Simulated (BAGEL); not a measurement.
# SiH4 (silane), step by step

Aim: the energy (HF/cc-pVDZ), then the energy (NEVPT2(2,2)/cc-pVDZ), then the energy (CASPT2(2,2)/cc-pVDZ) of SiH4 (silane). 

The calculation is run with BAGEL 1.2.2.

1 further run of the same task is left out (set aside as unsound or not needed).

### 1 The structure to begin with

SiH4: 5 atoms, total charge 0, spin state singlet. SMILES: `[SiH4]`. The Si1–H5 distance was set to 2.821 Å, away from the relaxed value. At this shape a bond of the SMILES string is far longer than usual.

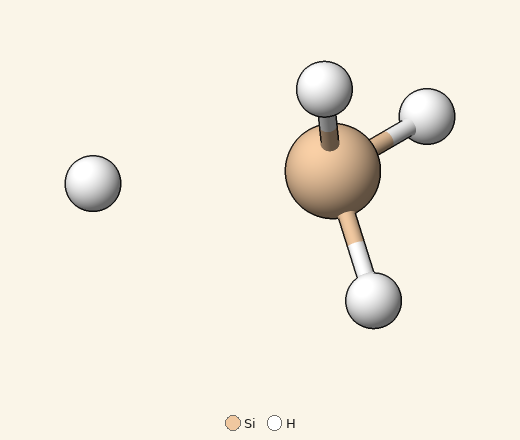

Viewed from a chosen angle; silicon light orange, hydrogen white.

### 2 The energy at HF/cc-pVDZ (density fitting with svp-jkfit) (run 1)

Contents of calc.json:

```json
{ "bagel" : [

{
  "title" : "molecule",
  "basis" : "cc-pvdz.json",
  "df_basis" : "svp-jkfit",
  "angstrom" : true,
  "geometry" : [
    { "atom" : "Si", "xyz" : [   -0.421647,   -1.245413,    0.237589 ] },
    { "atom" : "H", "xyz" : [    0.545953,   -1.933813,    1.128589 ] },
    { "atom" : "H", "xyz" : [   -1.752647,   -1.200513,    0.893689 ] },
    { "atom" : "H", "xyz" : [   -0.526747,   -1.985713,   -1.044911 ] },
    { "atom" : "H", "xyz" : [    0.468500,    1.383800,   -0.264200 ] }
  ]
},
{ "title" : "hf" },
{ "title" : "print", "file" : "orbitals.molden", "orbitals" : true }

]}
```

The basis set cc-pVDZ is read from a file made from the Basis Set Exchange's data (not shown).

Launch:

```
BAGEL_NUM_THREADS=1 BAGEL calc.json > calc.out
```

The program printed:

```text
* using 1 threads per process

  ===============================================================
  ===============================================================

  *** Geometry ***

  { "atom" : "Si", "xyz" : [     -0.796797,     -2.353489,      0.448978 ] },
  { "atom" : "H", "xyz" : [      1.031702,     -3.654377,      2.132724 ] },
  { "atom" : "H", "xyz" : [     -3.312023,     -2.268641,      1.688827 ] },
  { "atom" : "H", "xyz" : [     -0.995408,     -3.752454,     -1.974596 ] },
  { "atom" : "H", "xyz" : [      0.885337,      2.615003,     -0.499266 ] },

  Number of auxiliary basis functions:      200

  Since a DF basis is specified, we compute 2- and 3-index integrals:
    o Being stored without compression. Storage requirement is 0.002 GB

  Number of basis functions:       38
  Number of electrons      :       18

    * METHOD: MOLECULE                             0.03

  *** RHF ***

  === Nuclear Repulsion ===
    18.6931464806

      * DIIS with orbital gradients will be used.

  === RHF iteration (cc-pvdz.json) ===
      0       -291.05409575          0.01128923           0.00
      1       -291.08531487          0.00384791           0.00
      2       -291.08830791          0.00107168           0.00
      3       -291.08860850          0.00008115           0.00
      4       -291.08861083          0.00001948           0.00
      5       -291.08861096          0.00000258           0.00
      6       -291.08861096          0.00000044           0.00
      7       -291.08861096          0.00000008           0.00
      8       -291.08861096          0.00000002           0.00
      9       -291.08861096          0.00000000           0.00
    * SCF iteration converged.

    * Permanent dipole moment:
           (    0.332026,     0.980721,    -0.186986) a.u.

    * METHOD: HF                                   0.06

    * METHOD: PRINT                                0.00

  ===============================================================
```

Run time: 0.21 s. Hardware: 1 thread of Arm Neoverse V2, shared host.

### 3 The energy at NEVPT2(2,2)/cc-pVDZ (density fitting with svp-jkfit) (run 2)

Contents of input.json:

```json
{ "bagel" : [

{
  "title" : "molecule",
  "basis" : "cc-pvdz.json",
  "df_basis" : "svp-jkfit",
  "angstrom" : "true",
  "geometry" : [
    { "atom" : "Si", "xyz" : [      -0.421647,      -1.245413,       0.237589 ] },
    { "atom" : "H", "xyz" : [       0.545953,      -1.933813,       1.128589 ] },
    { "atom" : "H", "xyz" : [      -1.752647,      -1.200513,       0.893689 ] },
    { "atom" : "H", "xyz" : [      -0.526747,      -1.985713,      -1.044911 ] },
    { "atom" : "H", "xyz" : [       0.468500,       1.383800,      -0.264200 ] }
  ]
},

{ "title" : "hf" },

{ "title" : "nevpt2", "nstate" : 1, "nact" : 2, "nclosed" : 8, "active" : [9, 10], "maxiter" : 200, "natocc" : "true", "ncore" : 5 },

{ "title" : "print", "file" : "orbitals.molden", "orbitals" : "true" }

]}
```

The basis set cc-pVDZ is read from a file made from the Basis Set Exchange's data (not shown).

Launch:

```
BAGEL_NUM_THREADS=1 BAGEL input.json > input.out
```

The program printed:

```text
* using 1 threads per process

  ===============================================================
  ===============================================================

  *** Geometry ***

[... 29 lines left out ...]
    * SCF iteration converged.
[... 1 line left out ...]
    * Permanent dipole moment:
[... 28 lines left out ...]
    * Second-order optimization converged. *
[... 9 lines left out ...]
     * ci vector, state   0, <S^2> = 0.0000
       2.     0.9156159792
       .2    -0.4020539500

  === DF-NEVPT2 calculation ===

    * 3-index integral transformation done
    * assembly done

      NEVPT2 correlation energy:   -0.0955911717      0.01

          (+0)     -0.0740393792
          (+0)'    -0.0034594465
          (+1)     -0.0039186938
          (+1)'    -0.0000000000
          (+2)     -0.0001547307
          (-1)     -0.0124285674
          (-1)'     0.0000000000
          (-2)     -0.0015903541

      NEVPT2 total energy:       -291.2434913296

    * METHOD: NEVPT2                               0.24

    * METHOD: PRINT                                0.00

  ===============================================================
```

Run time: 0.44 s. Hardware: 1 thread of Arm Neoverse V2, shared host.

### 4 A single-point energy at CASPT2(2,2)/cc-pVDZ (density fitting with svp-jkfit) (run 3)

Contents of caspt2.json:

```json
{ "bagel" : [

{
  "title" : "molecule",
  "basis" : "cc-pvdz.json",
  "df_basis" : "svp-jkfit",
  "angstrom" : true,
  "geometry" : [
    { "atom" : "Si", "xyz" : [      -0.421647,      -1.245413,       0.237589 ] },
    { "atom" : "H", "xyz" : [       0.545953,      -1.933813,       1.128589 ] },
    { "atom" : "H", "xyz" : [      -1.752647,      -1.200513,       0.893689 ] },
    { "atom" : "H", "xyz" : [      -0.526747,      -1.985713,      -1.044911 ] },
    { "atom" : "H", "xyz" : [       0.468500,       1.383800,      -0.264200 ] }
  ]
},

{ "title" : "hf" },

{ "title" : "casscf", "nstate" : 1, "nact" : 2, "nclosed" : 8, "nspin" : 0, "active" : [9, 10], "maxiter" : 200, "natocc" : true },

{ "title" : "print", "file" : "orbitals.molden", "orbitals" : true },

{ "title" : "smith", "method" : "caspt2", "ms" : true, "xms" : true, "sssr" : true, "shift" : 0.2, "shift_imag" : true, "ncore" : 5 }

]}
```

The basis set cc-pVDZ is read from a file made from the Basis Set Exchange's data (not shown).

Launch:

```
BAGEL_NUM_THREADS=1 BAGEL caspt2.json > caspt2.out
```

The program printed:

```text
* using 1 threads per process

  ===============================================================
  ===============================================================

  *** Geometry ***

[... 31 lines left out ...]
    * Permanent dipole moment:
[... 37 lines left out ...]
     * ci vector, state   0, <S^2> = 0.0000
[... 21 lines left out ...]
       #      aibj      arbs      arbi      airj      risj      airs      arst      rist         Etot      error   time
[... 8 lines left out ...]
      ------------------------------------------------------------------------------------------------------------------

    * CASPT2 energy : state  0     -291.2456545090
        w/o shift correction       -291.2447219545
        reference weight              0.9576199068

    * METHOD: SMITH                                0.04

  ===============================================================
```

Run time: 0.46 s. Hardware: 1 thread of Arm Neoverse V2, shared host.

### 5 Results

| quantity | value |
| --- | --- |
| run 1, HF/cc-pVDZ: total energy | -291.08861 Eh |
| run 1, HF/cc-pVDZ: dipole moment | 2.67 D |
| run 1, HF/cc-pVDZ: HOMO energy | -8.88 eV |
| run 1, HF/cc-pVDZ: LUMO energy | 0.00 eV |
| run 1, HF/cc-pVDZ: HOMO–LUMO gap | 8.88 eV |
| run 2, NEVPT2(2,2)/cc-pVDZ: total energy | -291.24349 Eh |
| run 3, CASPT2(2,2)/cc-pVDZ: total energy | -291.24565 Eh |

In words: One bond (run 1, HF/cc-pVDZ) is far stretched, which a spin-restricted single reference describes badly; a broken-symmetry solution may lie lower.
